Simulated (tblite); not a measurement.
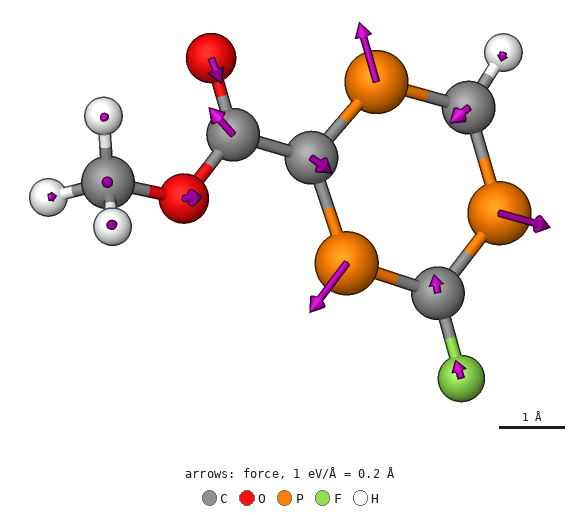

Starting geometry of C5H4FO2P3 with the computed forces as purple arrows. The picture is a ball-and-stick view, seen at a tilt.

Computed with GFN2-xTB geometry optimisation, gas phase (tblite). 

What follows when this structure is relaxed?

Answer. It isn't relaxed: the largest force vector, on a P atom, is 5.34 eV/Å. The final displacements follow the starting forces only in part (cosine between the two patterns 0.50). Over 41 geometry steps the energy falls by 240.5 kJ/mol. A P atom moves most after the best rigid fit: 0.34 Å. By element the largest moves are P 0.34 Å, C 0.31 Å, F 0.30 Å, H 0.30 Å, O 0.23 Å. Among the contacts that change: O–P 3.119 → 2.643 Å, P–P 2.903 → 3.246 Å, C–O 1.379 → 1.341 Å, C–O 1.240 → 1.208 Å. Bond angles that change, for instance: P–C–P 113.7° → 137.0°, C–P–C 124.8° → 101.8°, C–P–C 123.9° → 104.0°. Cost: 0.41 s on 1 thread of Arm Neoverse V1 (shared host).
